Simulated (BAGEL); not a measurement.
**HF/6-31G(d) (density fitting with qzvpp-jkfit, spherical functions) run of CH3BO (Borane carbonyl)**

Aim: the vertical ionisation energy of CH3BO (Borane carbonyl) at HF/6-31G* (density fitting with qzvpp-jkfit, spherical functions), from 2 runs. 

Program for the calculation: BAGEL 1.2.2.

17 further runs of the same task are left out: 1 that didn't finish, 16 set aside as unsound or not needed.

## Step 1: The molecule

The species is CH3BO (6 atoms), meant as a singlet with charge 0. As SMILES, `[BH3-]C#[O+]`. Geometry: relaxed at GFN2-xTB.

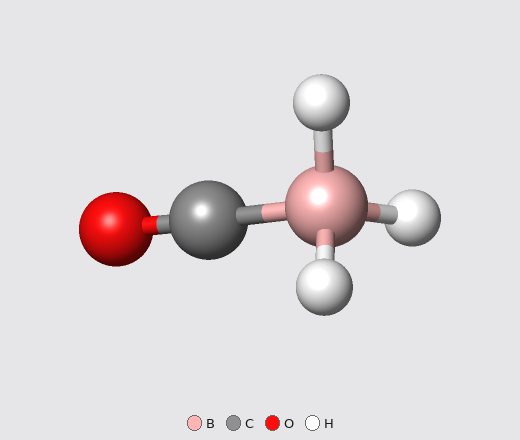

The structure, seen from a chosen angle (boron pink, carbon grey, oxygen red, hydrogen white).

## Step 2: A single-point energy at HF/6-31G(d) (density fitting with qzvpp-jkfit, spherical functions)

Input file input.json:

```json
{ "bagel": [

{
  "title": "molecule",
  "basis": "6-31gs.json",
  "df_basis": "qzvpp-jkfit",
  "angstrom": true,
  "geometry": [
    { "atom": "B", "xyz": [      -0.267820,       0.395530,      -0.192970 ] },
    { "atom": "C", "xyz": [       0.482140,      -0.749160,       0.351570 ] },
    { "atom": "O", "xyz": [       1.081050,      -1.621230,       0.782350 ] },
    { "atom": "H", "xyz": [      -1.421210,       0.151210,      -0.065180 ] },
    { "atom": "H", "xyz": [       0.052740,       0.493160,      -1.331590 ] },
    { "atom": "H", "xyz": [       0.073090,       1.330480,       0.455820 ] }
  ]
},

{ "title": "hf" },

{ "title": "print", "file": "orbitals.molden", "orbitals": true }

]}
```

The basis set 6-31G* is read from a file made from the Basis Set Exchange's data (not shown).

The run is started by

```console
BAGEL_NUM_THREADS=1 BAGEL input.json > input.out
```

The log of the run:

```text
* using 1 threads per process

  ===============================================================
  ===============================================================

  *** Geometry ***

  { "atom" : "B", "xyz" : [     -0.506106,      0.747443,     -0.364660 ] },
  { "atom" : "C", "xyz" : [      0.911113,     -1.415707,      0.664371 ] },
  { "atom" : "O", "xyz" : [      2.042888,     -3.063681,      1.478427 ] },
  { "atom" : "H", "xyz" : [     -2.685698,      0.285745,     -0.123172 ] },
  { "atom" : "H", "xyz" : [      0.099664,      0.931937,     -2.516340 ] },
  { "atom" : "H", "xyz" : [      0.138120,      2.514243,      0.861375 ] },

  Number of auxiliary basis functions:      281

  Since a DF basis is specified, we compute 2- and 3-index integrals:
    o Being stored without compression. Storage requirement is 0.005 GB

  Number of basis functions:       48
  Number of electrons      :       22

    * METHOD: MOLECULE                             0.04

  *** RHF ***

  === Nuclear Repulsion ===
    57.0839460165

      * DIIS with orbital gradients will be used.

  === RHF iteration (6-31gs.json) ===
      0       -139.01608887          0.02616568           0.01
      1       -139.06819695          0.02246915           0.01
      2       -139.13011428          0.00233399           0.01
      3       -139.13137454          0.00059606           0.01
      4       -139.13146385          0.00011947           0.01
      5       -139.13146930          0.00003471           0.01
      6       -139.13146963          0.00000932           0.01
      7       -139.13146965          0.00000263           0.01
      8       -139.13146965          0.00000094           0.01
      9       -139.13146965          0.00000033           0.01
     10       -139.13146965          0.00000008           0.01
     11       -139.13146965          0.00000004           0.01
     12       -139.13146965          0.00000002           0.01
     13       -139.13146965          0.00000000           0.01
    * SCF iteration converged.

    * Permanent dipole moment:
           (   -0.317153,     0.507535,    -0.232885) a.u.

    * METHOD: HF                                   0.12

    * METHOD: PRINT                                0.00

  ===============================================================
```

Wall time 0.48 s (1 thread of Intel Xeon 6975P-C (Granite Rapids), shared host); peak memory 0.08 GiB.

## Step 3: The doublet cation, same level

Input file hf.json:

```json
{ "bagel": [

{
  "title": "molecule",
  "basis": "6-31gs.json",
  "df_basis": "qzvpp-jkfit",
  "angstrom": "true",
  "geometry": [
    { "atom": "B", "xyz": [   -0.267820,    0.395530,   -0.192970 ] },
    { "atom": "C", "xyz": [    0.482140,   -0.749160,    0.351570 ] },
    { "atom": "O", "xyz": [    1.081050,   -1.621230,    0.782350 ] },
    { "atom": "H", "xyz": [   -1.421210,    0.151210,   -0.065180 ] },
    { "atom": "H", "xyz": [    0.052740,    0.493160,   -1.331590 ] },
    { "atom": "H", "xyz": [    0.073090,    1.330480,    0.455820 ] }
  ]
},
{ "title": "uhf", "charge": 1, "nopen": 1 },
{ "title": "print", "file": "orbitals.molden", "orbitals": "true" }

]}
```

The basis set 6-31G* is read from a file made from the Basis Set Exchange's data (not shown).

The run is started by

```console
BAGEL_NUM_THREADS=1 BAGEL hf.json > hf.out
```

The log of the run:

```text
* using 1 threads per process

  ===============================================================
  ===============================================================

  *** Geometry ***

  { "atom" : "B", "xyz" : [     -0.506106,      0.747443,     -0.364660 ] },
  { "atom" : "C", "xyz" : [      0.911113,     -1.415707,      0.664371 ] },
  { "atom" : "O", "xyz" : [      2.042888,     -3.063681,      1.478427 ] },
  { "atom" : "H", "xyz" : [     -2.685698,      0.285745,     -0.123172 ] },
  { "atom" : "H", "xyz" : [      0.099664,      0.931937,     -2.516340 ] },
  { "atom" : "H", "xyz" : [      0.138120,      2.514243,      0.861375 ] },

  Number of auxiliary basis functions:      281

  Since a DF basis is specified, we compute 2- and 3-index integrals:
    o Being stored without compression. Storage requirement is 0.005 GB

  Number of basis functions:       48
  Number of electrons      :       22

    * METHOD: MOLECULE                             0.05

  *** Open-shell HF ***

  === Nuclear Repulsion ===
    57.0839460165

      * DIIS with orbital gradients will be used.

  === UHF iteration (6-31gs.json) ===
      0       -138.54878623          0.05812494           0.01
      1       -138.59589221          0.05821439           0.01
      2       -138.61524337          0.05181856           0.01
      3       -138.70409292          0.00250829           0.01
      4       -138.70518269          0.00115836           0.01
      5       -138.70553152          0.00084582           0.01
      6       -138.70584589          0.00056448           0.01
      7       -138.70607842          0.00036126           0.01
      8       -138.70619996          0.00032089           0.01
      9       -138.70624858          0.00031695           0.01
     10       -138.70628271          0.00031490           0.01
     11       -138.70640217          0.00030126           0.01
     12       -138.70673528          0.00026183           0.01
     13       -138.70673124          0.00018094           0.01
     14       -138.70681120          0.00012236           0.01
     15       -138.70683023          0.00017340           0.01
     16       -138.70685246          0.00009827           0.01
     17       -138.70686822          0.00004625           0.01
     18       -138.70687247          0.00004009           0.01
     19       -138.70687840          0.00002604           0.01
     20       -138.70688214          0.00002123           0.01
     21       -138.70688403          0.00001537           0.01
     22       -138.70688530          0.00001376           0.01
     23       -138.70688668          0.00001067           0.01
     24       -138.70688726          0.00000732           0.01
     25       -138.70688746          0.00000510           0.01
     26       -138.70688761          0.00000347           0.01
     27       -138.70688768          0.00000264           0.01
     28       -138.70688769          0.00000232           0.01
     29       -138.70688770          0.00000197           0.01
     30       -138.70688770          0.00000174           0.01
     31       -138.70688770          0.00000147           0.01
     32       -138.70688770          0.00000119           0.01
     33       -138.70688771          0.00000083           0.01
     34       -138.70688771          0.00000047           0.01
     35       -138.70688771          0.00000035           0.01
     36       -138.70688771          0.00000027           0.01
     37       -138.70688771          0.00000018           0.01
     38       -138.70688771          0.00000013           0.01
     39       -138.70688771          0.00000011           0.01
     40       -138.70688771          0.00000009           0.01
     41       -138.70688771          0.00000009           0.01
     42       -138.70688771          0.00000006           0.01
     43       -138.70688771          0.00000004           0.01
     44       -138.70688771          0.00000004           0.01
     45       -138.70688771          0.00000003           0.01
     46       -138.70688771          0.00000003           0.01
     47       -138.70688771          0.00000003           0.01
     48       -138.70688771          0.00000002           0.01
     49       -138.70688771          0.00000002           0.01
     50       -138.70688771          0.00000002           0.01
     51       -138.70688771          0.00000001           0.01
     52       -138.70688771          0.00000001           0.01
    * SCF iteration converged.

    * S^2 (UHF) is 0.7920

    * Permanent dipole moment:
           (    1.128342,    -0.779150,     0.383578) a.u.

    * METHOD: UHF                                  0.57

    * METHOD: PRINT                                0.00

  ===============================================================
```

Wall time 0.94 s (1 thread of Intel Xeon 6975P-C (Granite Rapids), shared host); peak memory 0.08 GiB.

## Step 4: What came out

Level: HF/6-31G* (density fitting with qzvpp-jkfit, spherical functions).

| quantity | value |
| --- | --- |
| singlet CH3BO: total energy | -139.13147 Eh |
| singlet CH3BO: dipole moment | 1.63 D |
| singlet CH3BO: HOMO energy | -12.83 eV |
| singlet CH3BO: LUMO energy | 2.82 eV |
| singlet CH3BO: HOMO–LUMO gap | 15.65 eV |
| doublet cation: total energy | -138.70689 Eh |
| doublet cation: ⟨S²⟩ | 0.792 |
| vertical ionisation energy (to the doublet cation) | 11.553 eV |

In words: Removing an electron at fixed nuclei costs 11.55 eV (1115 kJ/mol). −ε(HOMO) before ionisation, 12.83 eV, is 1.28 eV above this ionisation energy.
